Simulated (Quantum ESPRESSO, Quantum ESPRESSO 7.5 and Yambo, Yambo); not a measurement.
# CF (chair-type functionalised monolayer): Bethe-Salpeter spectra with Yambo

Aim: the absorption spectrum of CF (chair-type functionalised monolayer) with electron-hole interaction, and what each part of the kernel does.

Main program and level: Quantum ESPRESSO 7.5 and Yambo 5.3.0; PBE and many-body steps on it, plane waves.

**1. Set-up**

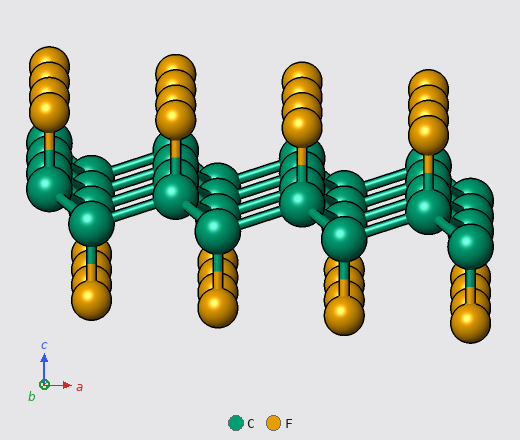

The starting structure, seen nearly edge on (carbon teal, fluorine orange). 4×4×1 cells are drawn.

The cell holds 4 atoms: 2 C and 2 F. Its edges and angles: a = 2.607 Å, b = 2.607 Å, c = 15.000 Å, α = 90.0°, β = 90.0°, γ = 120.0°. Vacuum lies along c.

Structure file:

```cif
data_structure
_symmetry_space_group_name_H-M 'P 1'
_symmetry_Int_Tables_number 1
_cell_length_a 2.6065
_cell_length_b 2.6065
_cell_length_c 15.0000
_cell_angle_alpha 90.000
_cell_angle_beta 90.000
_cell_angle_gamma 120.000
_cell_volume 88.26
loop_
_atom_site_label
_atom_site_type_symbol
_atom_site_fract_x
_atom_site_fract_y
_atom_site_fract_z
_atom_site_occupancy
C1 C 0.33333 0.66667 0.51639 1
C2 C 0.66667 0.33333 0.48361 1
F3 F 0.33333 0.66667 0.60785 1
F4 F 0.66667 0.33333 0.39215 1
```

The structure was relaxed with PBE. The runs that relaxed it are not among those shown.

**2. Empty states on the mesh, 9×9×1 mesh, 36 bands**

This step: Quantum ESPRESSO 7.5; DFT, PBE, plane waves, norm-conserving pseudopotentials.

The sums over transitions need many empty states on a uniform mesh; this step solves for them.

Contents of pw.in:

```
&control
  calculation = 'nscf'
  prefix = 'x'
  outdir = 'o'
  pseudo_dir = 'pseudo'
/
&system
  ibrav = 0
  nat = 4
  ntyp = 2
  ecutwfc = 74.0
  nbnd = 36
  force_symmorphic = .true.
/
&electrons
  conv_thr = 1e-9
  electron_maxstep = 80
  diago_full_acc = .true.
  diago_thr_init = 5e-6
/
ATOMIC_SPECIES
  C 12.011 C.upf
  F 18.998 F.upf
CELL_PARAMETERS angstrom
  2.6065076757 0.0000000001 0.0000000000
  -1.3032538379 2.2573018622 0.0000000000
  0.0000000000 0.0000000000 15.0000000000
ATOMIC_POSITIONS crystal
  C 0.3333333333 0.6666666667 0.5163894694
  C 0.6666666667 0.3333333333 0.4836105306
  F 0.3333333333 0.6666666667 0.6078480393
  F 0.6666666667 0.3333333333 0.3921519607
K_POINTS automatic
  9 9 1 0 0 0
```

On the command line:

```sh
OMP_NUM_THREADS=1 mpirun -n 8 pw.x -nk 4 -in pw.in > pw.out
```

What it wrote:

```text
Program PWSCF v.7.5 starts

     This program is part of the open-source Quantum ESPRESSO suite
     for quantum simulation of materials; please cite
         "P. Giannozzi et al., J. Phys.:Condens. Matter 21 395502 (2009);
         "P. Giannozzi et al., J. Phys.:Condens. Matter 29 465901 (2017);
         "P. Giannozzi et al., J. Chem. Phys. 152 154105 (2020);
     in publications or presentations arising from this work. More details at

     Atomic positions and unit cell read from directory:
     o/x.save/

     Message from routine setup:
[...]
k =-0.0000 0.2566 0.0000 (  6400 PWs)   bands (ev):

[...]
7.2496   8.9450   9.5270   9.9536  11.3124  13.0966  13.7397  15.5101
    17.5079  18.9116  19.2585  20.6932  21.0858  22.2442  22.6112  23.2322
    24.5175  24.7810  25.8948  26.6692

          k =-0.0000 0.3849 0.0000 (  6394 PWs)   bands (ev):

     [... further k-points ...]

     highest occupied, lowest unoccupied level (ev):    -2.8997    0.2999

     XML data file, pseudopotentials, collected wavefunctions

=------------------------------------------------------------------------------=
   JOB DONE.
=------------------------------------------------------------------------------=
```

It took 3.5 s on 8 MPI ranks of Intel Xeon 6975P-C (Granite Rapids), shared host; peak memory 0.49 GiB.

This step gave:

```
gap                                                           : 3.200 eV
k of the valence top                                          : 0, 0, 0
k of the conduction bottom                                    : 0, 0, 0
least direct gap                                              : 3.200 eV
k points computed                                             : 12
lowest point of the top converged band, above the valence top : 25.01 eV
```

On this mesh the gap is 3.200 eV.

The density comes from a self-consistent run that is not shown.

**3. Conversion and set-up**

This step: Yambo 5.3.0; conversion and set-up on PBE, plane waves, norm-conserving pseudopotentials.

The states are converted to the many-body program's format and the q mesh is built.

On the command line:

```sh
(cd o/x.save; p2y > p2y.log; mv SAVE ../..); yambo > setup.log
```

What it wrote:

```text
 Yambo, version 5.3.0

 [02] CORE Variables Setup
 =========================

  [02.01] Unit cells
  ==================

  Cell kind             :  HCP
  Atoms in the cell     :  C  F
  number of C  atoms    :  2
  number of F  atoms    :  2

  List of atomic masses
  Mass of C     :  12.01100
  Mass of F     :  18.99800

  List of atomic coordinates    : [cc]
  C1       : -0.30927E-09   2.8438       14.638      order 1
  C2       :   2.46279   1.42189  13.70837  order 2
  F1       : -0.30927E-09   2.8438       17.230      order 3
[...]
K/Q-points units:
 rlu = crystal or reduced units; cc = cartesian coordinates; iku = interal k-units

 Q [ 1]         [rlu]:  0.000000  0.000000  0.000000
 Q [ 2]         [rlu]:  0.18848E-16  0.11111       0.0000
 Q [ 3]         [rlu]:  0.37696E-16  0.22222       0.0000
[...]
Q [ 8]         [rlu]:  0.111111  0.333333  0.000000
 Q [ 9]         [rlu]:  0.111111  0.444444  0.000000
 Q [10]         [rlu]:  0.222222  0.222222  0.000000
 Q [11]         [rlu]:  0.222222  0.333333  0.000000
 Q [12]         [rlu]:  0.333333  0.333333  0.000000

  [03.01] X indexes
  =================

   [03.01.01] Sigma indexes
   ========================

 [06] Game Over & Game summary
```

**4. Screening and self-energy, 9×9×1 mesh, 36 bands, screening to 88.4 eV**

Now the one-shot GW correction: screening in the RPA, then the self-energy of the levels asked for.

This step: G0W0 on PBE, plane waves, norm-conserving pseudopotentials.

Contents of gw1.in:

```
HF_and_locXC
gw0
dyson
ppa
em1d
rim_cut
rim_w
RandQpts= 3000000
RandGvec= 100 RL
CUTGeo= "slab z"
RandGvecW= 9 RL
EXXRLvcs= 74 Ry
VXCRLvcs= 296 Ry
Chimod= "HARTREE"
% BndsRnXp
 1 | 36 |
%
NGsBlkXp= 6.5 Ry
% LongDrXp
 1 | 1 | 0 |
%
% GbndRnge
 1 | 36 |
%
DysSolver= "n"
ExtendOut
PPAPntXp= 27.21138 eV
% QPkrange
 1 | 1 | 10 | 13 |
%
```

On the command line:

```sh
OMP_NUM_THREADS=2 mpirun -n 4 yambo -F gw1.in -J gw1 -C gw1 > gw1.log
```

What it wrote:

```text
 Yambo, version 5.3.0

 [02] CORE Variables Setup
 =========================

  [... cell, symmetries and grids as in the set-up ...]

  [02.05] Energies & Occupations
  ==============================

  [X] === General ===
  [X] Electronic Temperature                        :  0.000000  0.000000 [eV K]
  [X] Bosonic    Temperature                        :  0.000000  0.000000 [eV K]
  [X] Finite Temperature mode                       : no
  [X] El. density                                   :  0.24928E+24 [cm-3]
[...]
Sc bands terminator                              : no
  Sx RL components                                 :   6461

  QP @ state[ 1 ] K range                          :  1  1
  QP @ state[ 1 ] b range                          :  10  13
  GF energies kind                                 : Perdew, Burke & Ernzerhof(X)+Perdew, Burke & Ernzerhof(C)
  GF WF`s kind                                     : Perdew, Burke & Ernzerhof(X)+Perdew, Burke & Ernzerhof(C)
  Xs energies kind                                 : Perdew, Burke & Ernzerhof(X)+Perdew, Burke & Ernzerhof(C)
  Xs WF`s kind                                     : Perdew, Burke & Ernzerhof(X)+Perdew, Burke & Ernzerhof(C)

 [14] Game Over & Game summary
```

Numbers from this step:

```yaml
g0w0_gap_on_the_points_computed: 6.913 eV
starting_gap_on_the_mesh: 3.200 eV
k_of_the_valence_top: 0, 0, 0
k_of_the_conduction_bottom: 0, 0, 0
least_direct_g0w0_gap_on_the_computed_points: 6.913 eV
```

The gap on the mesh goes from 3.20 eV to 6.91 eV, a correction of +3.71 eV.

The gap opens by 3.714 eV; the next steps shift the empty bands rigidly by 3.714 eV.

**5. Empty states on the mesh, 9×9×1 mesh, 21 bands**

This step: Quantum ESPRESSO 7.5; DFT, PBE, plane waves, norm-conserving pseudopotentials.

pw.in: that of step 2 with these lines changed.

```diff
@@ -11,3 +11,3 @@
   ecutwfc = 74.0
-  nbnd = 36
+  nbnd = 21
   force_symmorphic = .true.
```

On the command line:

```sh
OMP_NUM_THREADS=1 mpirun -n 8 pw.x -nk 4 -in pw.in > pw.out
```

What it wrote:

```text
[banner, memory and clock lines left out]
Program PWSCF v.7.5 starts

     Atomic positions and unit cell read from directory:
     o/x.save/

     Message from routine setup:
     using ibrav=0 with symmetry is DISCOURAGED, use correct ibrav instead

     bravais-lattice index     =            0
     lattice parameter (alat)  =       4.9256  a.u.
     unit-cell volume          =     595.5751 (a.u.)^3
     number of atoms/cell      =            4
     number of atomic types    =            2
     number of electrons       =        22.00
[...]
-28.3301 -27.8605 -18.9664 -11.8635  -9.0958  -7.9375  -7.4143  -6.2000
    -6.0368  -3.6498  -3.1718   0.8891   4.5366   4.8210   5.2647   5.3245
     6.3060   7.9796   8.9779   9.7833  10.9218

          k =-0.0000 0.2566 0.0000 (  6400 PWs)   bands (ev):

   -28.0500 -27.6666 -18.4033 -11.6633  -9.8815  -9.1892  -8.0107  -6.6874
    -6.1668  -5.0077  -3.6722   1.7613   4.7806   5.8146   6.4768   7.0157
     7.2496   8.9450   9.5270   9.9536  11.3124

          k =-0.0000 0.3849 0.0000 (  6394 PWs)   bands (ev):

     [... further k-points ...]

     highest occupied, lowest unoccupied level (ev):    -2.8997    0.2999

     XML data file, pseudopotentials, collected wavefunctions
```

The job ended after 2.9 s (8 MPI ranks; peak memory 0.47 GiB).

Numbers from this step:

| Property | Result |
| --- | --- |
| gap | 3.200 eV |
| k of the valence top | 0, 0, 0 |
| k of the conduction bottom | 0, 0, 0 |
| least direct gap | 3.200 eV |
| k points computed | 12 |
| lowest point of the top converged band, above the valence top | 13.82 eV |

On this mesh the gap is 3.200 eV.

**6. Conversion and set-up**

This step: Yambo 5.3.0; conversion and set-up on PBE, plane waves, norm-conserving pseudopotentials.

On the command line:

```sh
(cd o/x.save; p2y > p2y.log; mv SAVE ../..); yambo > setup.log
```

What it wrote:

```text
 Yambo, version 5.3.0

 [02] CORE Variables Setup
 =========================

  [02.01] Unit cells
  ==================

  Cell kind             :  HCP
  Atoms in the cell     :  C  F
  number of C  atoms    :  2
  number of F  atoms    :  2

  List of atomic masses
  Mass of C     :  12.01100
  Mass of F     :  18.99800

  List of atomic coordinates    : [cc]
  C1       : -0.30927E-09   2.8438       14.638      order 1
  C2       :   2.46279   1.42189  13.70837  order 2
  F1       : -0.30927E-09   2.8438       17.230      order 3
[...]
K/Q-points units:
 rlu = crystal or reduced units; cc = cartesian coordinates; iku = interal k-units

 Q [ 1]         [rlu]:  0.000000  0.000000  0.000000
 Q [ 2]         [rlu]:  0.18848E-16  0.11111       0.0000
 Q [ 3]         [rlu]:  0.37696E-16  0.22222       0.0000
[...]
Q [ 8]         [rlu]:  0.111111  0.333333  0.000000
 Q [ 9]         [rlu]:  0.111111  0.444444  0.000000
 Q [10]         [rlu]:  0.222222  0.222222  0.000000
 Q [11]         [rlu]:  0.222222  0.333333  0.000000
 Q [12]         [rlu]:  0.333333  0.333333  0.000000

  [03.01] X indexes
  =================

   [03.01.01] Sigma indexes
   ========================

 [06] Game Over & Game summary
```

[end of part 1 of 5]

[Paths, hosts, dates, memory and timing lines, banners, echoed tables and standing remarks are left out of the program output.]

[Logs are printed without paths, hosts, clocks, repeated set-up lines and the standing remarks that a program may print on its own settings, such as how far it seeks lower states.]

[Runs of the session that timed out or met a known fault of the program may be left out.]

[Hosts, paths, dates, database ids (printed as entryN), source tags and the programs' standing remarks are cut or masked in the printed files.]
